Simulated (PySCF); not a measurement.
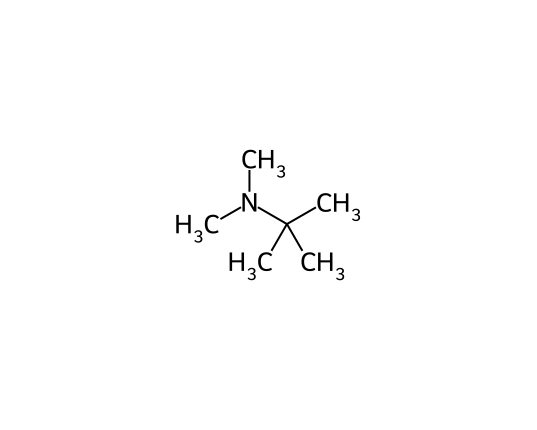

Structural formula above. The geometry was computed by an optimisation with PBE0-D3(BJ)/def2-SVP. No frequency run is at hand to confirm it as a minimum.

Describe the 3D structure.

It has 22 atoms: 6 carbon, 15 hydrogen and 1 nitrogen (C₆H₁₅N). As SMILES it reads `CN(C)C(C)(C)C`. It has no ring. Among its groups: tertiary amine. This geometry has Cs symmetry. Coordination, clear cases only: 6 C tetrahedral.

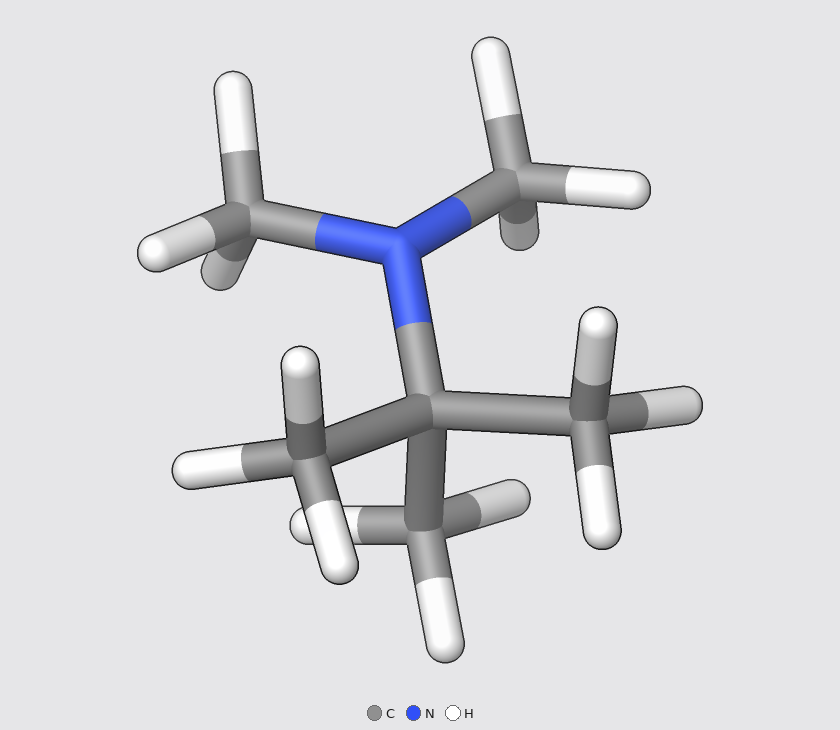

Run time: the PBE0-D3(BJ)/def2-SVP geometry optimisation behind this (22 atoms in its input) took 65 s on one thread (processor not recorded).
